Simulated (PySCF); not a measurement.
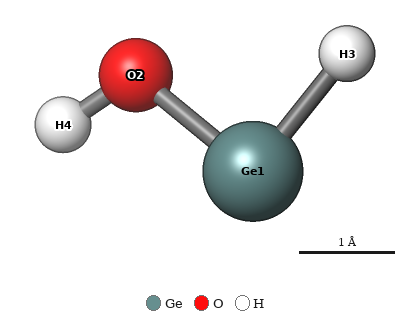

The structure as given in the input (ball-and-stick view, seen at a tilt; atoms are numbered from 1 in the order of the input). Sticks mark near contacts. Bond lengths as drawn: Ge–H 1.60 Å, Ge–O 1.79 Å and H–O 0.96 Å.

## Run report: GeH₂O, geometry relaxation

System: GeH₂O.
Method: RKS PBE0-D4/def2-TZVP, density fitting (PySCF 2.14.0).

Input:
```python
import json, numpy as np
from pyscf import gto, scf, dft, mp, cc
EV, BOHR = 27.211386245988, 0.529177210903
mol = gto.M(atom="""
Ge -0.118936 0.472283 -1.001764
O -0.697510 -1.176483 -0.596729
H -1.139105 1.163015 0.017814
H -0.222546 -1.845068 -1.097454
""", basis="def2-tzvp", charge=0, spin=0, max_memory=7225, verbose=0)
def mean_field(mol, dm=None):
    mf = dft.RKS(mol, xc="pbe0").density_fit()
    mf.conv_tol = 1e-9; mf.grids.level = 4
    mf.kernel(dm0=dm)
    if not mf.converged: mf = mf.newton().run(mf.mo_coeff, mf.mo_occ)
    assert mf.converged
    return mf
def d4(mol):
    from pyscf.dispersion.dftd4 import DFTD4Dispersion
    real = gto.M(atom=[(mol.atom_pure_symbol(i), mol.atom_coord(i)) for i in range(4)], unit='B', charge=mol.charge, spin=None, basis='def2-svp', verbose=0)
    r = DFTD4Dispersion(real, xc="pbe0", atm=True).get_dispersion(grad=True); return r["energy"], r["gradient"]
def energy_and_gradient(mol, dm=None):
    mf = mean_field(mol, dm); e, g = d4(mol)
    return mf, (mf.e_tot + e) * EV, (mf.nuc_grad_method().kernel()[:4] + g) * EV / BOHR
out = {}
# rational-function steps on a BFGS-updated Hessian; the first Hessian (eV/A^2) comes from GFN2-xTB
H = np.load("h0.npy"); x = mol.atom_coords(unit="A").ravel(); dm = old = None; trust = 0.2; steps = []
for it in range(90):
    mol.set_geom_(x.reshape(-1, 3), unit="A"); mf, e, g = energy_and_gradient(mol, dm); g = g.ravel(); dm = mf.make_rdm1()
    print(f"relax step {it + 1}: E = {e:.6f} eV, largest force component {abs(g).max():.4f} eV/A", flush=True); steps.append([e, x.reshape(-1, 3).tolist(), (-g).reshape(-1, 3).tolist()])
    if abs(g).max() < 0.008: out['converged'] = True; break
    if old is not None:
        s, z = x - old[0], g - old[1]
        if s @ z > 1e-8: H = H + np.outer(z, z) / (s @ z) - np.outer(H @ s, H @ s) / (s @ H @ s)
        trust = max(0.03, trust / 2) if e > old[2] + 1e-4 else min(0.35, trust * 1.3)
    w, V = np.linalg.eigh(H); w = np.maximum(abs(w), 0.08); f = V.T @ g; M = np.diag(np.append(w, 0.0)); M[-1, :-1] = M[:-1, -1] = f
    dx = V @ (-f / (w - np.linalg.eigvalsh(M)[0])); big = np.linalg.norm(dx.reshape(-1, 3), axis=1).max(); dx *= min(1, trust / big)
    old = (x, g, e); x = x + dx
out.update(energy=e, forces=steps[-1][2], positions=steps[-1][1], steps=steps)
out['s2'] = mf.spin_square()[0]; out['nelec'] = mol.nelec
print(f"Total energy {out['energy']:.6f} eV, <S^2> {out['s2']:.4f}")
json.dump(out, open("out.json", "w"), default=float)
```

Command:
```bash
OMP_NUM_THREADS=4 python run.py
```

Log:
```
relax step 1: E = -58589.164071 eV, largest force component 0.0944 eV/A
relax step 2: E = -58589.164202 eV, largest force component 0.0712 eV/A
relax step 3: E = -58589.164321 eV, largest force component 0.0028 eV/A
```

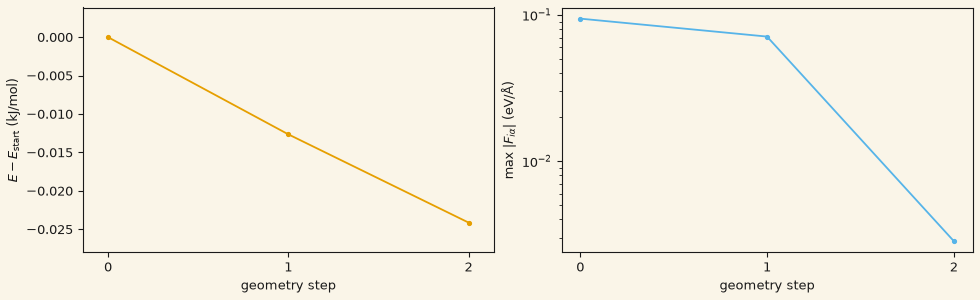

Progress of the relaxation, step by step (the first geometry is step 0 here and step 1 in the log). The largest move after the best rigid fit is that of H3, 0.006 Å. By element the largest moves are H 0.006 Å, O 0.005 Å, Ge 0.003 Å. After 2 geometry steps the energy has fallen by 0.02 kJ/mol. Largest force component: 0.094 eV/Å at the start, 0.0028 eV/Å at the end. (Atoms are counted from 1 in the order of the input.)

```
Total energy -58589.164321 eV, <S^2> 0.0000
```

Trajectory as extended XYZ (Å, eV, eV/Å), 3 frames, from step=1 to step=3:
```
4
Properties=species:S:1:pos:R:3:forces:R:3 step=1 energy=-58589.16407
Ge   -0.1189    0.4723   -1.0018   -0.0034  -0.0585  -0.0003
O    -0.6975   -1.1765   -0.5967    0.0054   0.0944   0.0068
H    -1.1391    1.1630    0.0178   -0.0095  -0.0202   0.0052
H    -0.2225   -1.8451   -1.0975    0.0073  -0.0164  -0.0118
4
Properties=species:S:1:pos:R:3:forces:R:3 step=2 energy=-58589.16420
Ge   -0.1161    0.4707   -1.0034    0.0193   0.0509  -0.0142
O    -0.6961   -1.1709   -0.5972   -0.0145  -0.0712   0.0062
H    -1.1409    1.1517    0.0171   -0.0030   0.0140   0.0046
H    -0.2272   -1.8461   -1.0958   -0.0019   0.0056   0.0033
4
Properties=species:S:1:pos:R:3:forces:R:3 step=3 energy=-58589.16432
Ge   -0.1164    0.4695   -1.0026   -0.0026  -0.0028   0.0021
O    -0.6976   -1.1751   -0.5975    0.0014   0.0017  -0.0017
H    -1.1412    1.1535    0.0171    0.0011   0.0001  -0.0009
H    -0.2265   -1.8479   -1.0970   -0.0002   0.0003   0.0004
```

Results in brief:

| quantity | value |
| --- | --- |
| outcome | converged |
| total energy | −58589.1643 eV |
| largest force (length of the vector) at the end | 0.004 eV/Å |
| hardware | 4 threads of Arm Neoverse V2, 23 GiB of memory available, shared host |
| wall time | 7.3 s (CPU time 23 s) |
| peak memory | 0.9 GiB |
